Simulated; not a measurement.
## Electronic structure of C$_{22}$H$_{20}$Hf in real space

```yaml
atoms:
  - { symbol: Hf, position_ang: [-0.8492, -0.0074, -0.0071] }
  - { symbol: C, position_ang: [-1.0041, 0.7661, 2.4109] }
  - { symbol: C, position_ang: [-0.7802, -0.6309, 2.4754] }
  - { symbol: C, position_ang: [-1.9136, -1.2879, 1.9246] }
  - { symbol: C, position_ang: [-2.8436, -0.2956, 1.5259] }
  - { symbol: C, position_ang: [-2.2760, 0.9789, 1.8073] }
  - { symbol: H, position_ang: [-0.3169, 1.5409, 2.7482] }
  - { symbol: H, position_ang: [0.1152, -1.1230, 2.8548] }
  - { symbol: H, position_ang: [-2.0325, -2.3667, 1.8140] }
  - { symbol: H, position_ang: [-3.8226, -0.4784, 1.0823] }
  - { symbol: H, position_ang: [-2.7462, 1.9453, 1.6165] }
  - { symbol: C, position_ang: [-2.4280, -0.8989, -1.7331] }
  - { symbol: C, position_ang: [-1.1547, -0.9337, -2.3646] }
  - { symbol: C, position_ang: [-0.7179, 0.4023, -2.5408] }
  - { symbol: C, position_ang: [-1.7254, 1.2703, -2.0429] }
  - { symbol: C, position_ang: [-2.7848, 0.4702, -1.5478] }
  - { symbol: H, position_ang: [-3.0381, -1.7634, -1.4648] }
  - { symbol: H, position_ang: [-0.6003, -1.8277, -2.6460] }
  - { symbol: H, position_ang: [0.2368, 0.7157, -2.9639] }
  - { symbol: H, position_ang: [-1.6745, 2.3593, -2.0222] }
  - { symbol: H, position_ang: [-3.7147, 0.8387, -1.1139] }
  - { symbol: C, position_ang: [0.5323, 1.8092, -0.0246] }
  - { symbol: C, position_ang: [1.7853, 1.6611, -0.6622] }
  - { symbol: C, position_ang: [2.7017, 2.7153, -0.7678] }
  - { symbol: C, position_ang: [2.3797, 3.9752, -0.2554] }
  - { symbol: C, position_ang: [1.1396, 4.1642, 0.3634] }
  - { symbol: C, position_ang: [0.2428, 3.0955, 0.4787] }
  - { symbol: H, position_ang: [2.0724, 0.6934, -1.0957] }
  - { symbol: H, position_ang: [3.6673, 2.5524, -1.2584] }
  - { symbol: H, position_ang: [3.0888, 4.8047, -0.3404] }
  - { symbol: H, position_ang: [0.8727, 5.1479, 0.7641] }
  - { symbol: H, position_ang: [-0.7164, 3.2870, 0.9777] }
  - { symbol: C, position_ang: [0.5700, -1.7934, 0.0169] }
  - { symbol: C, position_ang: [1.8656, -1.5950, 0.5470] }
  - { symbol: C, position_ang: [2.7904, -2.6401, 0.6722] }
  - { symbol: C, position_ang: [2.4380, -3.9361, 0.2854] }
  - { symbol: C, position_ang: [1.1565, -4.1729, -0.2236] }
  - { symbol: C, position_ang: [0.2480, -3.1160, -0.3556] }
  - { symbol: H, position_ang: [2.1759, -0.5973, 0.8854] }
  - { symbol: H, position_ang: [3.7874, -2.4404, 1.0797] }
  - { symbol: H, position_ang: [3.1551, -4.7570, 0.3844] }
  - { symbol: H, position_ang: [0.8653, -5.1854, -0.5233] }
  - { symbol: H, position_ang: [-0.7471, -3.3462, -0.7606] }
```

Geometry: r2SCAN-D4/def2-SVP; core potentials replace the inner electrons of Hf.

Theory: RKS PBE0-D4/def2-TZVP.

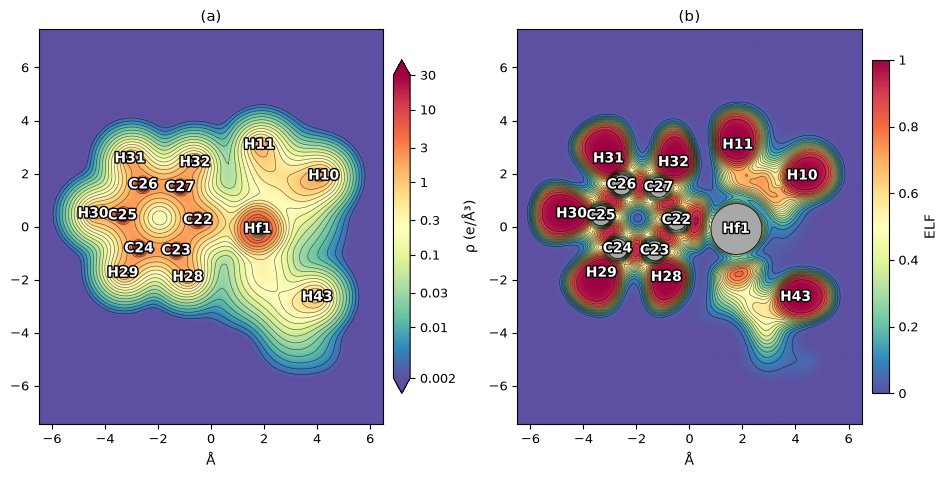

Figure 1. (a) electron density; (b) ELF on the plane of atoms C23, C24 and C25. Grey discs cover the atomic cores in the ELF map.

Question: Read the bonding off the picture.

Answer: The section cuts through Hf, H and C sites.
C–C (1.40 Å): ρ at the midpoint is about 2.1 e/Å³; the ELF peaks at about 0.95 between the atoms; a covalent bond.
C–Hf (2.28 Å): ρ is about 0.62 e/Å³ halfway; the ELF peaks at about 0.95 in the valence shell of C, 0.7 Å from its nucleus, and is about 0.50 at the midpoint.
C–H (1.10 Å): ρ at the midpoint is about 2 e/Å³; the ELF climbs to about 1 towards the hydrogen, as it does in any bond to H (an ordinary covalent bond to hydrogen).

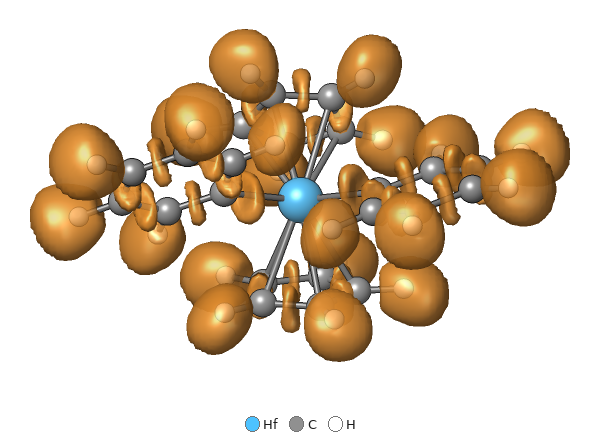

Figure 2. Isosurface of the electron localisation function at 0.85 (orange), seen from one side. Only the valence region is drawn (cores and ρ < 0.01 e/Å³ removed).

Question: What do the ELF domains correspond to?

Answer: The surface consists of 22 regions between bonded C–C atoms (shared pairs), 20 regions around hydrogen nuclei and two lobes of the valence shell of C pointing towards Hf.

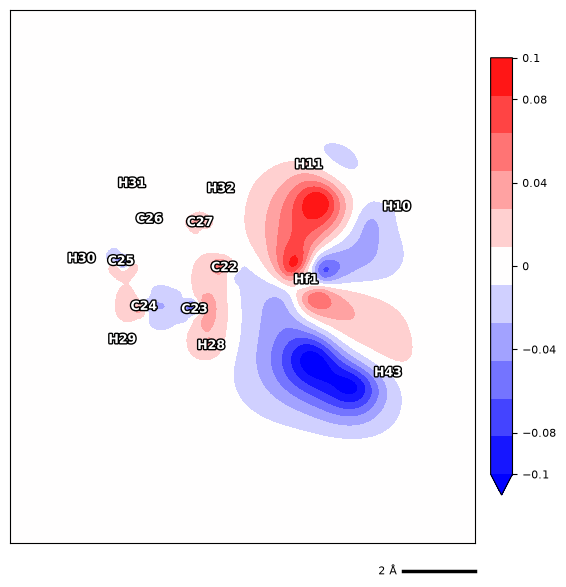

Figure 3. The HOMO−1 on the plane of atoms C26, C25 and H30 (values in Å⁻³ᐟ²; the overall sign is arbitrary).

Question: What is the character of this orbital?

Answer: No atom holds more than about 15 % of it (Hirshfeld); by element the shares are C 90 % and H 5 %. Its energy is −6.55 eV.

The PBE0-D4/def2-TZVP single point behind this (43 atoms in its input) took 6 s (wall time) on one NVIDIA H100 GPU, with 2 threads of AMD EPYC 7R13. Command: `dft run in.yaml --threads 2 --pin off --events-out ev --progress --plain --max-ram 32768MiB --backend cuda --devices 0, --max-vram 18GiB`. The host and GPU were shared, so the time is rough. The program was a development build.
